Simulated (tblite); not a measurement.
**Run report: Sn₁₀S₁₀, geometry relaxation (part 1 of 2)**

System: Sn₁₀S₁₀ (2x2x5 SnS rock-salt block).
Method: GFN2-xTB geometry optimisation, gas phase (tblite 0.8.0).

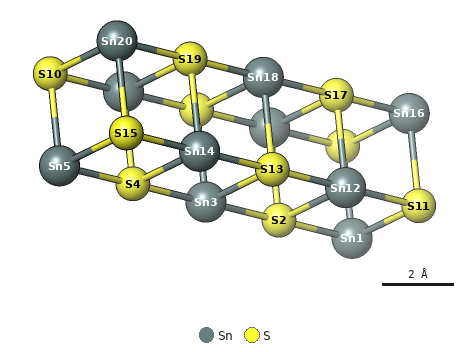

Fig. 1: The structure as given in the input (ball-and-stick view, seen at a tilt; atoms are numbered from 1 in the order of the input). Sticks mark near contacts. Bond lengths as drawn: S–Sn 2.80 to 2.82 Å.

Input file
```
{"job": {"kind": "relax", "xc": "GFN2-xTB", "basis": "xTB"}, "charge": 0, "multiplicity": 1}
Sn    -1.401600    -1.408300    -5.627600
S     -1.409700    -1.403900    -2.819900
Sn    -1.401300    -1.408800     0.001000
S     -1.407200    -1.402100     2.806800
Sn    -1.407500    -1.407700     5.629400
S     -1.409800     1.406000    -5.628600
Sn    -1.406400     1.408200    -2.816300
S     -1.403100     1.409200     0.001500
Sn    -1.403800     1.404400     2.812600
S     -1.409300     1.405700     5.627600
S      1.404400    -1.407700    -5.628100
Sn     1.404000    -1.408500    -2.813000
S      1.403100    -1.405800     0.005000
Sn     1.408700    -1.407100     2.810300
S      1.404300    -1.401400     5.626200
Sn     1.404600     1.407100    -5.619700
S      1.406900     1.408400    -2.812100
Sn     1.405400     1.403100    -0.001000
S      1.405900     1.408300     2.815500
Sn     1.409300     1.407400     5.628700
```

The first line tells a small driver script what to run in tblite; the rest is the geometry in Å.

Hardware: 2 CPU threads, shared host.

Command:
```bash
OMP_NUM_THREADS=2 python <driver script> task.json out
```

The program's output
```
step      E/eV     max force
  0   -1486.20713    1.704
  1   -1486.71339    1.575
  2   -1489.32525    0.631
  3   -1489.37556    0.625
  4   -1489.45713    0.467
  5   -1489.51068    0.143
  6   -1489.51367    0.121
  7   -1489.51763    0.109
  8   -1489.52382    0.109
  9   -1489.52904    0.080
 10   -1489.53166    0.076
 11   -1489.53312    0.084
 12   -1489.53512    0.093
 13   -1489.53805    0.099
 14   -1489.54172    0.114
 15   -1489.54515    0.134
 16   -1489.54779    0.117
 17   -1489.55000    0.095
 18   -1489.55198    0.064
 19   -1489.55300    0.045
 20   -1489.55342    0.039
 21   -1489.55377    0.042
 22   -1489.55419    0.040
 23   -1489.55456    0.029
 24   -1489.55474    0.020
 25   -1489.55482    0.018
```

Trajectory as extended XYZ (Å, eV, eV/Å), 24 frames, from step=0 to step=25
```
20
Properties=species:S:1:pos:R:3:forces:R:3 step=0 energy=-1486.20713
Sn   -1.4016   -1.4083   -5.6276    1.1270   1.1350   0.4310
S    -1.4097   -1.4039   -2.8199    0.8280   0.8030  -0.3910
Sn   -1.4013   -1.4088    0.0010    0.5960   0.6160   0.0100
S    -1.4072   -1.4021    2.8068    0.8140   0.7950   0.4080
Sn   -1.4075   -1.4077    5.6294    1.1520   1.1730  -0.4470
S    -1.4098    1.4060   -5.6286    1.1740  -1.1500   0.3190
Sn   -1.4064    1.4082   -2.8163    0.4190  -0.4310  -0.4710
S    -1.4031    1.4092    0.0015    1.0400  -1.0350  -0.0140
Sn   -1.4038    1.4044    2.8126    0.4250  -0.4230   0.4720
S    -1.4093    1.4057    5.6276    1.1650  -1.1810  -0.3000
S     1.4044   -1.4077   -5.6281   -1.1520   1.1540   0.3280
Sn    1.4040   -1.4085   -2.8130   -0.4410   0.4390  -0.4830
S     1.4031   -1.4058    0.0050   -1.0220   1.0130  -0.0210
Sn    1.4087   -1.4071    2.8103   -0.4370   0.4440   0.4780
S     1.4043   -1.4014    5.6262   -1.1610   1.1530  -0.2980
Sn    1.4046    1.4071   -5.6197   -1.1440  -1.1340   0.4240
S     1.4069    1.4084   -2.8121   -0.8050  -0.8180  -0.4060
Sn    1.4054    1.4031   -0.0010   -0.6200  -0.5890   0.0050
S     1.4059    1.4083    2.8155   -0.8000  -0.8180   0.4040
Sn    1.4093    1.4074    5.6287   -1.1560  -1.1480  -0.4490
20
Properties=species:S:1:pos:R:3:forces:R:3 step=1 energy=-1486.71339
Sn   -1.3855   -1.3921   -5.6214    1.0360   1.0450   0.3500
S    -1.3979   -1.3924   -2.8255    0.8140   0.7920  -0.3400
Sn   -1.3927   -1.4000    0.0011    0.6010   0.6210   0.0080
S    -1.3956   -1.3908    2.8126    0.8030   0.7830   0.3560
Sn   -1.3910   -1.3909    5.6230    1.0580   1.0790  -0.3640
S    -1.3930    1.3896   -5.6241    1.0990  -1.0770   0.2890
Sn   -1.4004    1.4021   -2.8230    0.4110  -0.4220  -0.4310
S    -1.3882    1.3944    0.0013    1.0220  -1.0180  -0.0130
Sn   -1.3977    1.3984    2.8194    0.4150  -0.4130   0.4320
S    -1.3927    1.3888    5.6233    1.0900  -1.1040  -0.2710
S     1.3880   -1.3912   -5.6234   -1.0770   1.0810   0.2960
Sn    1.3977   -1.4022   -2.8199   -0.4310   0.4300  -0.4420
S     1.3885   -1.3913    0.0047   -1.0060   0.9970  -0.0190
Sn    1.4025   -1.4007    2.8172   -0.4280   0.4340   0.4380
S     1.3877   -1.3849    5.6219   -1.0850   1.0780  -0.2690
Sn    1.3882    1.3909   -5.6136   -1.0530  -1.0430   0.3410
S     1.3954    1.3967   -2.8179   -0.7940  -0.8070  -0.3540
Sn    1.3966    1.3947   -0.0010   -0.6230  -0.5940   0.0040
S     1.3944    1.3966    2.8213   -0.7880  -0.8060   0.3520
Sn    1.3928    1.3910    5.6222   -1.0630  -1.0550  -0.3650
20
Properties=species:S:1:pos:R:3:forces:R:3 step=2 energy=-1489.32525
Sn   -1.2540   -1.2594   -5.5769   -0.2310  -0.2020  -0.2390
S    -1.2946   -1.2920   -2.8687    0.4350   0.4350   0.0480
Sn   -1.3166   -1.3213    0.0022    0.2180   0.2390  -0.0030
S    -1.2938   -1.2914    2.8580    0.4450   0.4320  -0.0250
Sn   -1.2566   -1.2539    5.5766   -0.2250  -0.2370   0.2260
S    -1.2535    1.2529   -5.5874   -0.0810   0.0760   0.0090
Sn   -1.3483    1.3485   -2.8778    0.1890  -0.1900  -0.0130
S    -1.2586    1.2653   -0.0003    0.3740  -0.3960   0.0030
Sn   -1.3451    1.3461    2.8743    0.1870  -0.1850   0.0180
S    -1.2542    1.2487    5.5889   -0.0760   0.1150  -0.0140
S     1.2512   -1.2540   -5.5857    0.1030  -0.0710   0.0080
Sn    1.3430   -1.3477   -2.8761   -0.1850   0.1950  -0.0130
S     1.2610   -1.2649    0.0022   -0.3790   0.3860  -0.0040
Sn    1.3482   -1.3457    2.8729   -0.1960   0.1930   0.0240
S     1.2498   -1.2481    5.5877    0.1040  -0.1080  -0.0100
Sn    1.2545    1.2583   -5.5701    0.2170   0.2020  -0.2480
S     1.2946    1.2943   -2.8629   -0.4460  -0.4450   0.0410
Sn    1.3176    1.3194   -0.0004   -0.2160  -0.2270  -0.0050
S     1.2945    1.2944    2.8660   -0.4350  -0.4400  -0.0380
Sn    1.2577    1.2569    5.5758    0.1980   0.2270   0.2350
20
Properties=species:S:1:pos:R:3:forces:R:3 step=3 energy=-1489.37556
Sn   -1.2459   -1.2507   -5.5765   -0.3920  -0.3660  -0.2840
S    -1.2788   -1.2765   -2.8719    0.3260   0.3300   0.0970
Sn   -1.3066   -1.3108    0.0022    0.1190   0.1400  -0.0040
S    -1.2780   -1.2760    2.8617    0.3390   0.3270  -0.0750
Sn   -1.2481   -1.2454    5.5759   -0.3890  -0.4060   0.2730
S    -1.2424    1.2420   -5.5840   -0.2390   0.2290  -0.0230
Sn   -1.3408    1.3409   -2.8828    0.1340  -0.1340   0.0440
S    -1.2414    1.2479   -0.0004    0.2100  -0.2370   0.0030
Sn   -1.3376    1.3386    2.8795    0.1300  -0.1280  -0.0370
S    -1.2431    1.2381    5.5856   -0.2330   0.2730   0.0160
S     1.2407   -1.2429   -5.5822    0.2550  -0.2250  -0.0250
Sn    1.3353   -1.3399   -2.8813   -0.1250   0.1370   0.0450
S     1.2440   -1.2478    0.0019   -0.2190   0.2310  -0.0030
Sn    1.3404   -1.3378    2.8782   -0.1380   0.1340  -0.0320
S     1.2393   -1.2376    5.5845    0.2570  -0.2620   0.0200
Sn    1.2460    1.2497   -5.5700    0.3850   0.3660  -0.2940
S     1.2789    1.2785   -2.8663   -0.3420  -0.3380   0.0920
Sn    1.3073    1.3094   -0.0005   -0.1120  -0.1320  -0.0050
S     1.2790    1.2786    2.8694   -0.3310  -0.3320  -0.0890
Sn    1.2488    1.2485    5.5751    0.3660   0.3920   0.2820
20
Properties=species:S:1:pos:R:3:forces:R:3 step=4 energy=-1489.45713
Sn   -1.2527   -1.2565   -5.5842   -0.2850  -0.2700  -0.2370
S    -1.2616   -1.2593   -2.8708    0.1850   0.1920   0.0820
Sn   -1.2981   -1.3014    0.0021    0.0220   0.0420  -0.0050
S    -1.2604   -1.2589    2.8616    0.1970   0.1880  -0.0620
Sn   -1.2547   -1.2524    5.5831   -0.2810  -0.2950   0.2290
S    -1.2435    1.2429   -5.5829   -0.1810   0.1720  -0.0500
Sn   -1.3332    1.3332   -2.8842    0.0530  -0.0520   0.0460
S    -1.2266    1.2321   -0.0004    0.0530  -0.0800   0.0010
Sn   -1.3301    1.3312    2.8811    0.0480  -0.0450  -0.0370
S    -1.2441    1.2404    5.5844   -0.1770   0.2000   0.0420
S     1.2426   -1.2437   -5.5812    0.1860  -0.1690  -0.0530
Sn    1.3279   -1.3321   -2.8827   -0.0420   0.0520   0.0470
S     1.2290   -1.2325    0.0017   -0.0620   0.0780  -0.0040
Sn    1.3325   -1.3301    2.8800   -0.0520   0.0490  -0.0320
S     1.2412   -1.2397    5.5834    0.1860  -0.1930   0.0460
Sn    1.2524    1.2555   -5.5781    0.2870   0.2720  -0.2470
S     1.2613    1.2609   -2.8656   -0.2030  -0.1970   0.0770
Sn    1.2989    1.3005   -0.0006   -0.0140  -0.0380  -0.0040
S     1.2618    1.2612    2.8688   -0.1930  -0.1910  -0.0760
Sn    1.2544    1.2552    5.5827    0.2720   0.2850   0.2380
20
Properties=species:S:1:pos:R:3:forces:R:3 step=5 energy=-1489.51068
Sn   -1.2696   -1.2721   -5.5991   -0.0210  -0.0190  -0.1280
S    -1.2425   -1.2400   -2.8668    0.0130   0.0190   0.0230
Sn   -1.2912   -1.2932    0.0019   -0.0660  -0.0530  -0.0060
S    -1.2406   -1.2398    2.8589    0.0190   0.0150  -0.0060
Sn   -1.2713   -1.2698    5.5974   -0.0140  -0.0220   0.1250
S    -1.2525    1.2514   -5.5843    0.0100  -0.0140  -0.0740
Sn   -1.3259    1.3258   -2.8830   -0.0540   0.0540   0.0130
S    -1.2141    1.2180   -0.0002   -0.0940   0.0750   0.0000
Sn   -1.3230    1.3242    2.8804   -0.0570   0.0620  -0.0050
S    -1.2528    1.2510    5.5853    0.0110  -0.0100   0.0660
S     1.2524   -1.2519   -5.5827   -0.0130   0.0150  -0.0760
Sn    1.3210   -1.3246   -2.8815    0.0630  -0.0570   0.0130
S     1.2159   -1.2187    0.0015    0.0880  -0.0720  -0.0040
Sn    1.3250   -1.3227    2.8796    0.0580  -0.0600   0.0010
S     1.2510   -1.2499    5.5846   -0.0170   0.0090   0.0700
Sn    1.2690    1.2710   -5.5936    0.0300   0.0210  -0.1390
S     1.2413    1.2412   -2.8618   -0.0270  -0.0200   0.0190
Sn    1.2923    1.2928   -0.0009    0.0720   0.0520  -0.0010
S     1.2425    1.2417    2.8652   -0.0200  -0.0160  -0.0210
Sn    1.2699    1.2720    5.5975    0.0200   0.0190   0.1320
20
Properties=species:S:1:pos:R:3:forces:R:3 step=6 energy=-1489.51367
Sn   -1.2718   -1.2742   -5.6017    0.0130   0.0150  -0.1090
S    -1.2435   -1.2408   -2.8658    0.0270   0.0310   0.0080
Sn   -1.2930   -1.2949    0.0018   -0.0420  -0.0290  -0.0050
S    -1.2415   -1.2407    2.8582    0.0320   0.0280   0.0080
Sn   -1.2734   -1.2721    5.5999    0.0190   0.0130   0.1070
S    -1.2542    1.2530   -5.5859    0.0390  -0.0410  -0.0700
Sn   -1.3273    1.3272   -2.8821   -0.0430   0.0420   0.0010
S    -1.2170    1.2206   -0.0002   -0.0580   0.0430   0.0000
Sn   -1.3244    1.3257    2.8796   -0.0450   0.0500   0.0070
S    -1.2545    1.2528    5.5867    0.0390  -0.0380   0.0630
S     1.2540   -1.2535   -5.5843   -0.0400   0.0430  -0.0720
Sn    1.3226   -1.3261   -2.8806    0.0490  -0.0440   0.0000
S     1.2187   -1.2212    0.0014    0.0540  -0.0410  -0.0040
Sn    1.3265   -1.3242    2.8789    0.0460  -0.0470   0.0120
S     1.2526   -1.2516    5.5861   -0.0440   0.0370   0.0660
Sn    1.2713    1.2732   -5.5963   -0.0060  -0.0130  -0.1200
S     1.2420    1.2420   -2.8609   -0.0380  -0.0330   0.0040
Sn    1.2943    1.2944   -0.0010    0.0450   0.0300  -0.0010
S     1.2433    1.2427    2.8643   -0.0330  -0.0290  -0.0050
Sn    1.2720    1.2741    5.6002   -0.0140  -0.0140   0.1130
20
Properties=species:S:1:pos:R:3:forces:R:3 step=7 energy=-1489.51763
Sn   -1.2738   -1.2761   -5.6075    0.0420   0.0450  -0.0820
S    -1.2427   -1.2398   -2.8647    0.0310   0.0320  -0.0120
Sn   -1.2954   -1.2967    0.0015   -0.0130  -0.0030  -0.0040
S    -1.2404   -1.2399    2.8577    0.0340   0.0300   0.0260
Sn   -1.2752   -1.2742    5.6055    0.0460   0.0430   0.0800
S    -1.2549    1.2535   -5.5891    0.0600  -0.0590  -0.0670
Sn   -1.3293    1.3292   -2.8813   -0.0330   0.0310  -0.0120
S    -1.2204    1.2233   -0.0002   -0.0200   0.0110   0.0000
Sn   -1.3265    1.3280    2.8791   -0.0340   0.0370   0.0170
S    -1.2551    1.2536    5.5897    0.0590  -0.0580   0.0620
S     1.2546   -1.2540   -5.5877   -0.0590   0.0610  -0.0690
Sn    1.3250   -1.3282   -2.8798    0.0360  -0.0330  -0.0130
S     1.2219   -1.2238    0.0013    0.0190  -0.0100  -0.0040
Sn    1.3286   -1.3265    2.8786    0.0330  -0.0340   0.0210
S     1.2531   -1.2524    5.5892   -0.0600   0.0560   0.0650
Sn    1.2736    1.2752   -5.6025   -0.0390  -0.0440  -0.0910
S     1.2407    1.2409   -2.8600   -0.0370  -0.0340  -0.0170
Sn    1.2969    1.2962   -0.0010    0.0130   0.0050   0.0000
S     1.2422    1.2418    2.8633   -0.0340  -0.0320   0.0150
Sn    1.2740    1.2761    5.6061   -0.0450  -0.0450   0.0840
20
Properties=species:S:1:pos:R:3:forces:R:3 step=8 energy=-1489.52382
Sn   -1.2754   -1.2773   -5.6192    0.0620   0.0650  -0.0380
S    -1.2393   -1.2360   -2.8635    0.0240   0.0200  -0.0400
Sn   -1.2991   -1.2992    0.0010    0.0280   0.0310  -0.0020
S    -1.2365   -1.2364    2.8580    0.0240   0.0220   0.0490
Sn   -1.2762   -1.2759    5.6170    0.0600   0.0630   0.0390
S    -1.2534    1.2519   -5.5961    0.0640  -0.0580  -0.0670
Sn   -1.3330    1.3328   -2.8808   -0.0200   0.0160  -0.0250
S    -1.2255    1.2268   -0.0002    0.0290  -0.0280   0.0000
Sn   -1.3305    1.3324    2.8792   -0.0180   0.0180   0.0270
S    -1.2536    1.2524    5.5960    0.0600  -0.0580   0.0640
S     1.2531   -1.2521   -5.5948   -0.0580   0.0600  -0.0670
Sn    1.3293   -1.3320   -2.8793    0.0150  -0.0170  -0.0270
S     1.2266   -1.2272    0.0009   -0.0260   0.0280  -0.0030
Sn    1.3326   -1.3305    2.8792    0.0160  -0.0170   0.0300
S     1.2513   -1.2512    5.5958   -0.0550   0.0580   0.0660
Sn    1.2758    1.2766   -5.6153   -0.0650  -0.0640  -0.0440
S     1.2363    1.2370   -2.8591   -0.0210  -0.0230  -0.0460
Sn    1.3009    1.2987   -0.0012   -0.0330  -0.0290   0.0010
S     1.2383    1.2382    2.8622   -0.0220  -0.0220   0.0430
Sn    1.2753    1.2776    5.6181   -0.0650  -0.0650   0.0400
20
Properties=species:S:1:pos:R:3:forces:R:3 step=9 energy=-1489.52904
Sn   -1.2749   -1.2763   -5.6320    0.0500   0.0520  -0.0040
S    -1.2343   -1.2307   -2.8633    0.0060  -0.0040  -0.0590
Sn   -1.3018   -1.3004    0.0004    0.0540   0.0500   0.0010
S    -1.2310   -1.2313    2.8597    0.0020   0.0030   0.0630
Sn   -1.2752   -1.2755    5.6295    0.0410   0.0500   0.0060
S    -1.2495    1.2478   -5.6044    0.0350  -0.0250  -0.0670
Sn   -1.3368    1.3364   -2.8812   -0.0100   0.0050  -0.0330
S    -1.2291    1.2289   -0.0002    0.0580  -0.0460   0.0000
Sn   -1.3345    1.3368    2.8804   -0.0050   0.0020   0.0310
S    -1.2497    1.2488    5.6035    0.0290  -0.0270   0.0670
S     1.2493   -1.2478   -5.6033   -0.0250   0.0270  -0.0670
Sn    1.3336   -1.3358   -2.8798   -0.0010  -0.0050  -0.0350
S     1.2299   -1.2291    0.0004   -0.0510   0.0450  -0.0010
Sn    1.3365   -1.3346    2.8809    0.0030  -0.0030   0.0320
S     1.2472   -1.2478    5.6037   -0.0180   0.0270   0.0680
Sn    1.2759    1.2758   -5.6292   -0.0570  -0.0510  -0.0060
S     1.2302    1.2314   -2.8595    0.0050   0.0000  -0.0640
Sn    1.3038    1.3001   -0.0013   -0.0630  -0.0480   0.0020
S     1.2328    1.2330    2.8624    0.0000  -0.0020   0.0620
Sn    1.2745    1.2768    5.6313   -0.0520  -0.0520   0.0040
20
Properties=species:S:1:pos:R:3:forces:R:3 step=10 energy=-1489.53166
Sn   -1.2731   -1.2742   -5.6394    0.0200   0.0210   0.0070
S    -1.2306   -1.2270   -2.8644   -0.0110  -0.0210  -0.0610
Sn   -1.3020   -1.2999    0.0001    0.0540   0.0450   0.0020
S    -1.2271   -1.2277    2.8620   -0.0170  -0.0130   0.0620
Sn   -1.2731   -1.2736    5.6368    0.0090   0.0190  -0.0040
S    -1.2458    1.2443   -5.6103   -0.0040   0.0140  -0.0660
Sn   -1.3390    1.3384   -2.8823   -0.0050   0.0000  -0.0350
S    -1.2296    1.2286   -0.0002    0.0530  -0.0370   0.0010
Sn   -1.3367    1.3391    2.8820    0.0010  -0.0050   0.0310
S    -1.2462    1.2456    5.6090   -0.0100   0.0120   0.0670
S     1.2459   -1.2441   -5.6093    0.0130  -0.0130  -0.0650
Sn    1.3359   -1.3379   -2.8810   -0.0070   0.0000  -0.0360
S     1.2303   -1.2287    0.0000   -0.0460   0.0370   0.0000
Sn    1.3386   -1.3368    2.8828   -0.0030   0.0030   0.0300
S     1.2438   -1.2446    5.6094    0.0220  -0.0110   0.0680
Sn    1.2742    1.2738   -5.6374   -0.0280  -0.0200   0.0060
S     1.2262    1.2274   -2.8611    0.0240   0.0180  -0.0660
Sn    1.3040    1.2997   -0.0013   -0.0630  -0.0440   0.0030
S     1.2289    1.2293    2.8638    0.0170   0.0150   0.0630
Sn    1.2724    1.2748    5.6389   -0.0200  -0.0210  -0.0070
20
Properties=species:S:1:pos:R:3:forces:R:3 step=11 energy=-1489.53312
Sn   -1.2716   -1.2725   -5.6423   -0.0020  -0.0030   0.0050
S    -1.2290   -1.2256   -2.8662   -0.0190  -0.0280  -0.0560
Sn   -1.3009   -1.2986    0.0000    0.0390   0.0280   0.0020
S    -1.2255   -1.2262    2.8644   -0.0240  -0.0200   0.0560
Sn   -1.2718   -1.2721    5.6397   -0.0130  -0.0030  -0.0020
S    -1.2440    1.2427   -5.6140   -0.0300   0.0380  -0.0610
Sn   -1.3399    1.3391   -2.8837   -0.0010  -0.0020  -0.0360
S    -1.2284    1.2275   -0.0002    0.0340  -0.0180   0.0000
Sn   -1.3374    1.3399    2.8834    0.0030  -0.0070   0.0320
S    -1.2446    1.2440    5.6126   -0.0350   0.0350   0.0620
S     1.2444   -1.2424   -5.6131    0.0360  -0.0380  -0.0600
Sn    1.3366   -1.3386   -2.8824   -0.0080   0.0030  -0.0370
S     1.2292   -1.2276   -0.0001   -0.0300   0.0180   0.0000
Sn    1.3393   -1.3375    2.8844   -0.0040   0.0050   0.0310
S     1.2424   -1.2431    5.6131    0.0440  -0.0340   0.0630
Sn    1.2726    1.2722   -5.6407   -0.0030   0.0030   0.0050
S     1.2246    1.2259   -2.8632    0.0300   0.0260  -0.0600
Sn    1.3027    1.2985   -0.0012   -0.0460  -0.0280   0.0020
S     1.2273    1.2277    2.8658    0.0240   0.0230   0.0570
Sn    1.2708    1.2732    5.6419    0.0040   0.0020  -0.0050
```

Run time: the GFN2-xTB geometry optimisation behind this (20 atoms in its input) needed 2.2 s on 2 threads of Arm Neoverse V1, with a peak memory of 0.21 GiB. The machine was shared, so the time is rough.
